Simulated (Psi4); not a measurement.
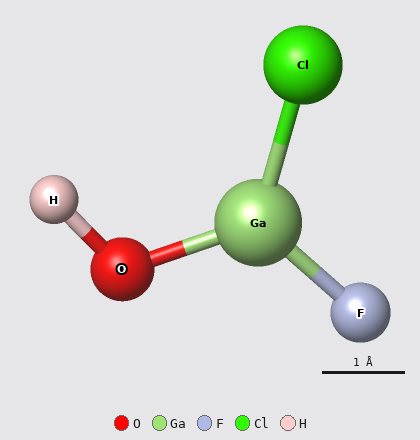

Fig. 1: The structure as given in the input (ball-and-stick view, seen at a tilt). Sticks mark near contacts. Bond lengths as drawn: Cl–Ga 2.11 Å, F–Ga 1.73 Å, Ga–O 1.76 Å and H–O 1.25 Å.

**Single-point calculation, with input and output: GaHClOF**

System: GaHClOF, SMILES [OH][Ga]([F])[Cl].
Method: PBE/def2-SVP, RKS, dispersion D3(BJ) (Psi4 1.11).

## The input (input.dat)
```
memory 1600 MB

molecule {
  O
  Ga 1 r2
  F 2 r3 1 a3
  Cl 2 r4 3 a4 1 d4
  H 1 r5 2 a5 3 d5

  r2 = 1.760683
  r3 = 1.732555
  a3 = 117.36307
  r4 = 2.114889
  a4 = 118.51541
  d4 = 179.98955
  r5 = 1.2489
  a5 = 113.21556
  d5 = -179.98019
  symmetry c1
}

set globals {
  basis def2-SVP
  reference rks
}

energy_value = energy("pbe-d3bj2b")
print_variables()
```

Hardware: 1 thread of AMD EPYC (Zen 3), 176 GiB of memory available, shared host.

Run as:
```bash
psi4 input.dat output.dat -n 1
```

## The program's output
```
Psi4 1.11 release

   => Loading Basis Set <=

    Name: DEF2-SVP
    Role: ORBITAL
    Keyword: BASIS

   => PBE-D3(BJ): Empirical Dispersion <=

        s6 =       1.000000
        s8 =       0.787500
        a1 =       0.428900
        a2 =       4.440700

         ---------------------------------------------------------
                                   SCF
                              RKS Reference
                        1 Threads,   1525 MiB Core
         ---------------------------------------------------------

  ==> Geometry <==

    Molecular point group: c1
    Full point group: C1

    Geometry (in Angstrom), charge = 0, multiplicity = 1:

       Center              X                  Y                   Z               Mass
    ------------   -----------------  -----------------  -----------------  -----------------
         O            0.000081862613    -0.236945949114    -1.947833975754    15.994914619570
         GA           0.000081862613    -0.236945949114    -0.187150975754    68.925573500000
         F            0.000081862613    -1.775648527764     0.609178856967    18.998403162730
         CL          -0.000257072293     1.513864267414     0.999195918348    34.968852682000
         H            0.000478705312     0.910828452735    -2.440139749615     1.007825032230

  Running in c1 symmetry.

  Rotational constants: A =      0.20003  B =      0.09776  C =      0.06567 [cm^-1]
  Rotational constants: A =   5996.60578  B =   2930.89599  C =   1968.68378 [MHz]
  Nuclear repulsion =  363.445274751471118

  Charge       = 0
  Multiplicity = 1
  Electrons    = 66
  Nalpha       = 33
  Nbeta        = 33

  ==> Algorithm <==

  SCF Algorithm Type is DF.
  DIIS enabled.
  MOM disabled.
  Fractional occupation disabled.
  Guess Type is SAD.
  Energy threshold   = 1.00e-06
  Density threshold  = 1.00e-06
  Integral threshold = 1.00e-12

  ==> Primary Basis <==

  Basis Set: DEF2-SVP
    Blend: DEF2-SVP
    Number of shells: 35
    Number of basis functions: 83
    Number of Cartesian functions: 89
    Spherical Harmonics?: true
    Max angular momentum: 2

  ==> DFT Potential <==

   => LibXC <=

    Version 7.1.2

   => Composite Functional: PBE-D3BJ2B <=

    PBE GGA Exchange-Correlation Functional

    Deriv               =              1
    GGA                 =           TRUE
    Meta                =          FALSE

    Exchange Hybrid     =          FALSE
    MP2 Hybrid          =          FALSE

   => Exchange Functionals <=

    1.0000     XC_GGA_X_PBE

   => Correlation Functionals <=

    1.0000     XC_GGA_C_PBE

   => LibXC Density Thresholds  <==

    XC_GGA_C_PBE:  1.00E-12
    XC_GGA_X_PBE:  1.00E-15

   => Molecular Quadrature <=

    Radial Scheme          =       TREUTLER
    Pruning Scheme         =           NONE
    Nuclear Scheme         =       TREUTLER

    Blocking Scheme        =         OCTREE
    BS radius alpha        =              1
    Pruning alpha          =              1
    Radial Points          =             75
    Spherical Points       =            302
    Total Points           =         108482
    Total Blocks           =            880
    Max Points             =            255
    Max Functions          =             81
    Weights Tolerance      =       1.00E-15

   => Loading Basis Set <=

    Name: (DEF2-SVP AUX)
    Role: JKFIT
    Keyword: DF_BASIS_SCF

  ==> Integral Setup <==

  DFHelper Memory: AOs need 0.032 GiB; user supplied 0.938 GiB.
  SCF_SUBTYPE=INCORE selected. In-core MEM_DF algorithm will be used.
  Using in-core AOs.

  ==> MemDFJK: Density-Fitted J/K Matrices <==

    J tasked:                   Yes
    K tasked:                    No
    wK tasked:                   No
    Memory [MiB]:               960
    Algorithm:                 Core
    Schwarz Cutoff:           1E-12
    Mask sparsity (%):       4.7902
    Fitting Condition:        1E-10

   => Auxiliary Basis Set <=

  Basis Set: (DEF2-SVP AUX)
    Blend: DEF2-UNIVERSAL-JKFIT
    Number of shells: 154
    Number of basis functions: 566
    Number of Cartesian functions: 732
    Spherical Harmonics?: true
    Max angular momentum: 5

  Cached 100.0% of DFT collocation blocks in 0.180 [GiB].

  Minimum eigenvalue in the overlap matrix is 2.5050711309E-02.
  Reciprocal condition number of the overlap matrix is 6.8212305021E-03.
    Using symmetric orthogonalization.

  ==> Pre-Iterations <==

  SCF Guess: Superposition of Atomic Densities via on-the-fly atomic UHF (no occupation information).

   -------------------------
    Irrep   Nso     Nmo
   -------------------------
     A         83      83
   -------------------------
    Total      83      83
   -------------------------

  ==> Iterations <==

                           Total Energy        Delta E     RMS |[F,P]|

   @DF-RKS iter SAD: -2556.31767625037901   -2.55632e+03   0.00000e+00
   @DF-RKS iter   1: -2557.61104137673556   -1.29337e+00   3.22025e-02 DIIS/ADIIS
   @DF-RKS iter   2: -2508.24674618066092    4.93643e+01   9.91553e-02 DIIS/ADIIS
   @DF-RKS iter   3: -2556.90931150232745   -4.86626e+01   4.25475e-02 DIIS/ADIIS
   @DF-RKS iter   4: -2559.29286487086119   -2.38355e+00   1.12662e-02 DIIS/ADIIS
   @DF-RKS iter   5: -2559.20589020475654    8.69747e-02   1.18253e-02 DIIS/ADIIS
   @DF-RKS iter   6: -2559.62260756275737   -4.16717e-01   1.22024e-03 DIIS/ADIIS
   @DF-RKS iter   7: -2559.62461961555709   -2.01205e-03   1.04015e-03 DIIS/ADIIS
   @DF-RKS iter   8: -2559.62760502335459   -2.98541e-03   2.62325e-04 DIIS/ADIIS
   @DF-RKS iter   9: -2559.62778560633842   -1.80583e-04   9.99185e-05 DIIS
   @DF-RKS iter  10: -2559.62781593814452   -3.03318e-05   2.05644e-05 DIIS
   @DF-RKS iter  11: -2559.62781735262070   -1.41448e-06   3.32783e-06 DIIS
   @DF-RKS iter  12: -2559.62781738339072   -3.07700e-08   6.31089e-07 DIIS
  Energy and wave function converged.

  ==> Post-Iterations <==

   Electrons on quadrature grid:
      Ntotal   =   66.0000170880 ; deviation = 1.709e-05

    Orbital Energies [Eh]
    ---------------------

    Doubly Occupied:

       1A   -370.942221     2A   -100.646253     3A    -45.359182
       4A    -40.217494     5A    -40.213356     6A    -40.212146
       7A    -24.234239     8A    -18.795540     9A     -9.181780
      10A     -7.010185    11A     -7.003236    12A     -7.002461
      13A     -5.316262    14A     -3.650322    15A     -3.642312
      16A     -3.639202    17A     -1.024344    18A     -0.876880
      19A     -0.797670    20A     -0.780825    21A     -0.778608
      22A     -0.772389    23A     -0.759500    24A     -0.729801
      25A     -0.445334    26A     -0.397810    27A     -0.362257
      28A     -0.339696    29A     -0.332227    30A     -0.306602
      31A     -0.300931    32A     -0.287302    33A     -0.277740

    Virtual:

      34A     -0.099435    35A     -0.045035    36A     -0.044909
      37A      0.059504    38A      0.088614    39A      0.100249
      40A      0.215601    41A      0.253994    42A      0.266153
      43A      0.327971    44A      0.370620    45A      0.413702
      46A      0.415789    47A      0.502058    48A      0.542553
      49A      0.590743    50A      0.715825    51A      0.723844
      52A      0.753717    53A      0.781817    54A      0.844207
      55A      0.890767    56A      0.905326    57A      0.928973
      58A      0.999925    59A      1.086984    60A      1.181470
      61A      1.207820    62A      1.220305    63A      1.267610
      64A      1.320592    65A      1.377225    66A      1.530002
      67A      1.637090    68A      1.717808    69A      1.915036
      70A      1.934028    71A      1.951690    72A      1.954759
      73A      2.094617    74A      2.575996    75A      2.626591
      76A      2.641781    77A      2.979084    78A      3.004125
      79A      3.020912    80A      3.028601    81A      3.082489
      82A      3.236098    83A      3.414701

    Final Occupation by Irrep:
              A
    DOCC [    33 ]
    NA   [    33 ]
    NB   [    33 ]

  @DF-RKS Final Energy: -2559.62781738339072

   => Energetics <=

    Nuclear Repulsion Energy =            363.4452747514711177
    One-Electron Energy =               -4287.0283829976015113
    Two-Electron Energy =                1486.0043081787493975
    DFT Exchange-Correlation Energy =    -122.0460757740563054
    Empirical Dispersion Energy =          -0.0029415419536596
    VV10 Nonlocal Energy =                  0.0000000000000000
    Total Energy =                      -2559.6278173833907204

Computation Completed

Properties will be evaluated at   0.000000,   0.000000,   0.000000 [a0]

Properties computed using the SCF density matrix

 Multipole Moments:

 ------------------------------------------------------------------------------------
     Multipole            Electronic (a.u.)      Nuclear  (a.u.)        Total (a.u.)
 ------------------------------------------------------------------------------------

 L = 1.  Multiply by 2.5417464519 to convert [e a0] to [Debye]
 Dipole X            :          0.0002921            0.0000716            0.0003636
 Dipole Y            :         -1.8829278            2.6924671            0.8095393
 Dipole Z            :          1.9851429           -2.5616210           -0.5764782
 Magnitude           :                                                    0.9938215

 ------------------------------------------------------------------------------------

	total time  =          7 seconds =       0.12 minutes

  Variable Map:
  ----------------------------------------------------------------------------
  "CURRENT ENERGY"                          =>   -2559.627817383391
  "CURRENT REFERENCE ENERGY"                =>   -2559.627817383391
  "DD SOLVATION ENERGY"                     =>       0.000000000000
  "DFT FUNCTIONAL TOTAL ENERGY"             =>   -2559.624875841437
  "DFT TOTAL ENERGY"                        =>   -2559.627817383391
  "DFT VV10 ENERGY"                         =>       0.000000000000
  "DFT XC ENERGY"                           =>    -122.046075774056
  "DISPERSION CORRECTION ENERGY"            =>      -0.002941541954
  "GRID ELECTRONS ALPHA"                    =>      33.000008543998
  "GRID ELECTRONS BETA"                     =>      33.000008543998
  "GRID ELECTRONS TOTAL"                    =>      66.000017087995
  "NUCLEAR REPULSION ENERGY"                =>     363.445274751471
  "ONE-ELECTRON ENERGY"                     =>   -4287.028382997602
  "PBE-D3(BJ) DISPERSION CORRECTION ENERGY" =>      -0.002941541954
  "PCM POLARIZATION ENERGY"                 =>       0.000000000000
  "PE ENERGY"                               =>       0.000000000000
  "SCF ITERATION ENERGY"                    =>   -2559.627817383391
  "SCF ITERATIONS"                          =>      12.000000000000
  "SCF TOTAL ENERGY"                        =>   -2559.627817383391
  "TWO-ELECTRON ENERGY"                     =>    1486.004308178749
  "XC GRID RADIAL POINTS"                   =>      75.000000000000
  "XC GRID SPHERICAL POINTS"                =>     302.000000000000
  "XC GRID TOTAL POINTS"                    =>  108482.000000000000

  Array Variable Map:
  ----------------------------------------------------------------------------
  "CURRENT DIPOLE"                          =>       0.000363644221 ... -0.576478184911 1 by 3
  "SCF DIPOLE"                              =>       0.000363644221 ... -0.576478184911 1 by 3
  "SCF TOTAL ENERGIES"                      =>   -2556.317676250379 ... -2559.627817383391 1 by 13

    Psi4 run time: 0:00:07.33
```

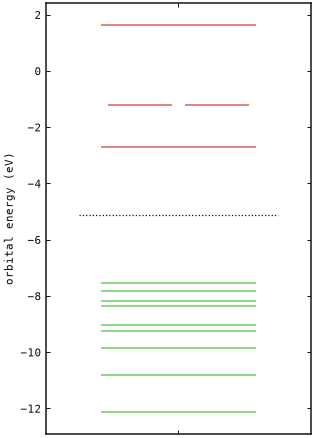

Fig. 2: Orbital energies near the frontier; the dotted line parts filled from empty levels, and levels within 0.02 eV of each other stand side by side. Highest filled −7.56 eV, lowest empty −2.71 eV, 4.85 eV apart.

## Key numbers

| quantity | value |
| --- | --- |
| outcome | converged |
| total energy | −2559.627817 hartree |
| dispersion energy | −0.002942 hartree |
| basis functions | 83 |
| HOMO | −7.56 eV |
| LUMO | −2.71 eV |
| dipole moment | 2.53 D |
| wall time | 9.3 s |
| peak memory | 0.43 GiB |
